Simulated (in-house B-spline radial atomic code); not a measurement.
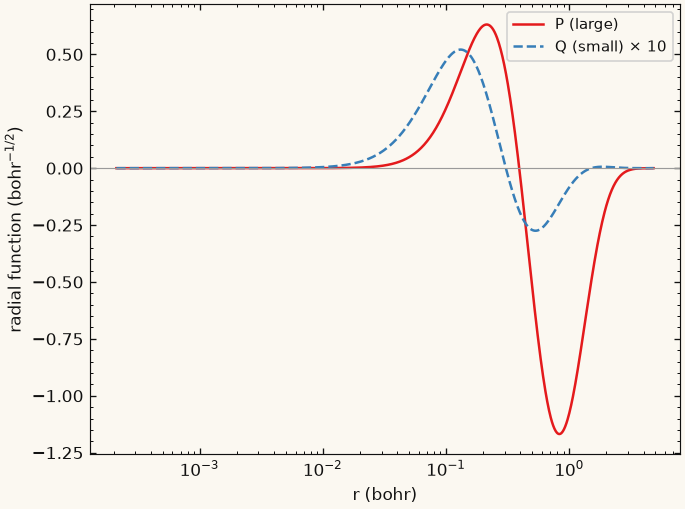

System: Am¹³⁺ (Z = 95, 82 electrons), configuration [Ar] 3d9 4s2 4p6 4d10 4f14 5s2 5p6 5d10 5f1 6s2 6p2 (3d3/2: 4, 3d5/2: 5, 5f5/2: 0.4286, 5f7/2: 0.5714, 6p1/2: 0.6667, 6p3/2: 1.3333). Level of theory: Dirac-Hartree-Fock, average of configuration, Fermi nucleus, basis-set limit. Computed with an in-house B-spline radial code.

The plot shows the large and small radial components of one occupied spinor.

Question: Which spinor (n, l, j) is it?

Answer: It is 5f5/2. The spinor has κ = 3: the large component has l = 3 and 1 radial node (r = 0.392 bohr), the small one has l = 2. The small component carries 0.063 % of the norm; ⟨r⟩ = 0.929 bohr and the eigenvalue is −225.3 eV. The nodes of P give n − l − 1 and its extent picks the shell; Q has as many nodes as P for κ < 0 and one more for κ > 0.

Time and hardware: the calculation behind this needed 1.2 s on one thread (processor not recorded).
